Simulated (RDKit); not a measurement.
# Run report: C2H4NSn, property calculation

- system: C2H4NSn, multiplicity 2
- method: EHT (RDKit 2026.09.1)

The geometry comes from this level: GFN2-xTB.

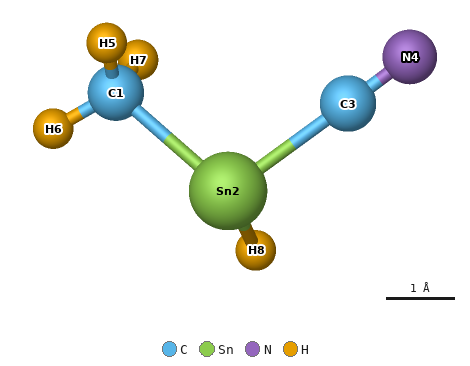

**Figure 1.** The structure as given in the input (ball-and-stick view, seen at a tilt; atoms are numbered from 1 in the order of the input). Sticks mark near contacts. Bond lengths as drawn: C–H 1.08 Å, C–N 1.15 Å, C–Sn 2.20 to 2.28 Å and H–Sn 1.82 Å.

The input (job.py)
```python
import json
import numpy as np
from rdkit import Chem
from rdkit.Chem import AllChem
from rdkit.Chem import rdDetermineBonds
from rdkit.Chem import rdEHTTools

molecule = Chem.MolFromXYZFile("mol.xyz")
symbols = [a.GetSymbol() for a in molecule.GetAtoms()]
start = molecule.GetConformer().GetPositions().copy()

ok, res = rdEHTTools.RunMol(molecule, keepOverlapAndHamiltonianMatrices=True)
if not ok:
    raise RuntimeError("the extended Hueckel run failed")
eps = np.array(res.GetOrbitalEnergies())
nel = res.numElectrons
homo = (nel + 1) // 2 - 1
print(f"{res.numOrbitals} orbitals, {nel} valence electrons, sum of one-electron energies {res.totalEnergy:.4f} eV")
for i in range(max(0, homo - 5), min(len(eps), homo + 4)):
    print(f"{i + 1:4d} {eps[i]:10.4f} eV", "(HOMO)" if i == homo else "(LUMO)" if i == homo + 1 else "")
q = np.array(res.GetAtomicCharges())
print("Mulliken charges:", " ".join(f"{a}{i + 1}={c:+.3f}" for i, (a, c) in enumerate(zip(symbols, q))))
op = res.GetReducedOverlapPopulationMatrix()
pairs = [(k, i, op[i * (i + 1) // 2 + k]) for i in range(len(symbols)) for k in range(i) if abs(op[i * (i + 1) // 2 + k]) > 0.1]
print("reduced overlap populations above 0.1")
for k, i, p in pairs:
    print(f"  {symbols[k]}{k + 1}-{symbols[i]}{i + 1} {p:7.3f}")
json.dump(dict(symbols=symbols, start=start.tolist(), energy=res.totalEnergy * 23.060548, homo=eps[homo], lumo=eps[homo + 1] if homo + 1 < len(eps) else None, orbital_energies=eps.round(4).tolist(), charges_mulliken=q.tolist(), bond_orders=[[k + 1, i + 1, round(p, 4)] for k, i, p in pairs], nel=nel), open("results.json", "w"))
```

File mol.xyz
```
8

C     -0.758130     1.096420    -0.402010
Sn     0.106720    -0.230500     1.234970
C      1.739180    -1.266980     0.189490
N      2.598820    -1.785380    -0.362810
H     -0.033320     1.844220    -0.704880
H     -1.666060     1.578520    -0.057870
H     -0.977860     0.432840    -1.231640
H     -1.009350    -1.669150     1.334750
```

Launched with:
```bash
python job.py
```

Output
```
20 orbitals, 21 valence electrons, sum of one-electron energies -367.1081 eV
   6   -15.5761 eV
   7   -14.7736 eV
   8   -14.7655 eV
   9   -13.6521 eV
  10   -12.9434 eV
  11   -10.0166 eV (HOMO)
  12    -8.2216 eV (LUMO)
  13    -7.8011 eV
  14     0.4181 eV
Mulliken charges: C1=-0.388 Sn2=+1.098 C3=+0.387 N4=-0.899 H5=+0.040 H6=+0.039 H7=+0.046 H8=-0.323
reduced overlap populations above 0.1
  C1-Sn2   0.532
  Sn2-C3   0.643
  C3-N4   1.674
  C1-H5   0.794
  C1-H6   0.795
  C1-H7   0.789
  Sn2-H8   0.591
```

Summary

| quantity | value |
| --- | --- |
| outcome | converged |
| total energy | −13.490973 hartree |
| hardware | 1 thread of Arm Neoverse V1, 24 GiB of memory available, shared host |
| peak memory | 0.073 GiB |

Cost: the RDKit run behind this (8 atoms in its input) took 0.22 s of wall time on one thread of Arm Neoverse V1. The machine was shared with other jobs.
